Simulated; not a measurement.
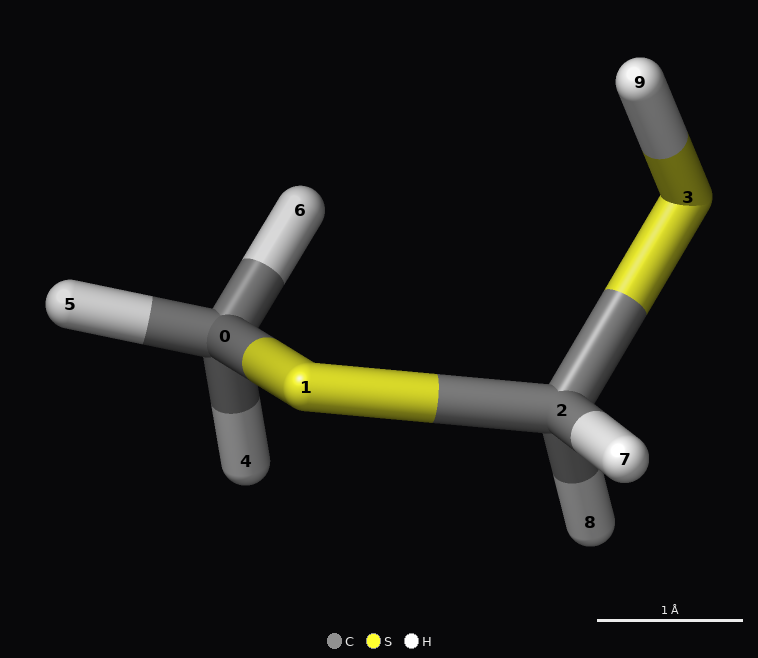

The structure as it stands in the input. Atoms are numbered from 0, in the order of the input.

The calculation was set up as follows.

```yaml
crystal:
  periodic: [false, false, false]
  atoms:
    - {symbol: C, position_ang: [-1.144090, 0.892004, -0.599604]}
    - {symbol: S, position_ang: [-0.371699, 0.674334, 1.004917]}
    - {symbol: C, position_ang: [0.491650, -0.875982, 0.734008]}
    - {symbol: S, position_ang: [1.789877, -0.878083, -0.529200]}
    - {symbol: H, position_ang: [-1.899269, 0.125534, -0.783023]}
    - {symbol: H, position_ang: [-1.625597, 1.869904, -0.590460]}
    - {symbol: H, position_ang: [-0.389483, 0.870302, -1.387051]}
    - {symbol: H, position_ang: [0.905270, -1.163585, 1.700594]}
    - {symbol: H, position_ang: [-0.208742, -1.655126, 0.424798]}
    - {symbol: H, position_ang: [2.535184, 0.089598, 0.027921]}
basis:
  gaussian: {orbitals: "6-31G*"}
magnetization: {spin_polarized: true, initial_magnetization: 0}
hamiltonian: {xc: {name: r2SCAN}}
md: {timestep: 0.5 fs, n_steps: 20, ensemble: nvt_langevin, temperature: 1000, initial_velocities: maxwell_boltzmann, friction: 0.01, seed: 257}
```

It was started with:

```sh
dft run in.yaml --threads 2 --pin off --events-out ev --progress --plain --max-ram 4352MiB
```

What the program printed (its end):

```
mean field -23837.83670011 eV, -876.0243408628 hartree, gradient 2.7e-5 eV, S^2 0.000000; 1 other end points of the search recorded, 0 dependent functions left out
the calculation of the forces begins
reference -23837.83670880 eV, -876.0243411823 hartree; 25, 25 occupied and 55, 55 virtual orbitals, 1026 factors
md step    20: t =    10.00 fs  T =   489.9 K  F+E_penalty+E_count = -23837.83670011 eV  E_kin = 0.633232 eV  (32 SCF iters)
Total energy: -23837.83670880 eV, -876.0243411823 hartree
Atom 0 at    -1.119279     0.935324    -0.594670 Å, force    -3.640363     0.386458     1.026357 eV/Å
Atom 1 at    -0.353212     0.707687     1.001229 Å, force     0.043568    -1.418222    -0.436894 eV/Å
Atom 2 at     0.479669    -0.944828     0.733331 Å, force     0.881229     0.806712     0.926025 eV/Å
Atom 3 at     1.762257    -0.908993    -0.549429 Å, force    -1.916643    -2.673986    -2.170856 eV/Å
Atom 4 at    -2.078593     0.349757    -0.805015 Å, force     1.189958     0.200609     0.680085 eV/Å
Atom 5 at    -1.485729     1.960296    -0.574899 Å, force    -0.104840     0.423507     0.173446 eV/Å
Atom 6 at    -0.574331     0.902171    -1.467547 Å, force     2.229710    -0.501027    -1.783763 eV/Å
Atom 7 at     0.919077    -1.127896     1.725608 Å, force    -0.041647    -0.208501    -0.167317 eV/Å
Atom 8 at    -0.079998    -1.868865     0.440291 Å, force    -0.246060     1.050985     0.179063 eV/Å
Atom 9 at     2.742926    -0.157197    -0.268846 Å, force     1.605087     1.933466     1.573853 eV/Å
Dipole moment:    -0.064230     0.029261     0.026334 e Å
```

The calculation finished and met its thresholds.

The calculation behind this (10 atoms in its input) took 2.1 min of wall time on 2 threads of Arm Neoverse V1. The host was shared, and the program was a development build.
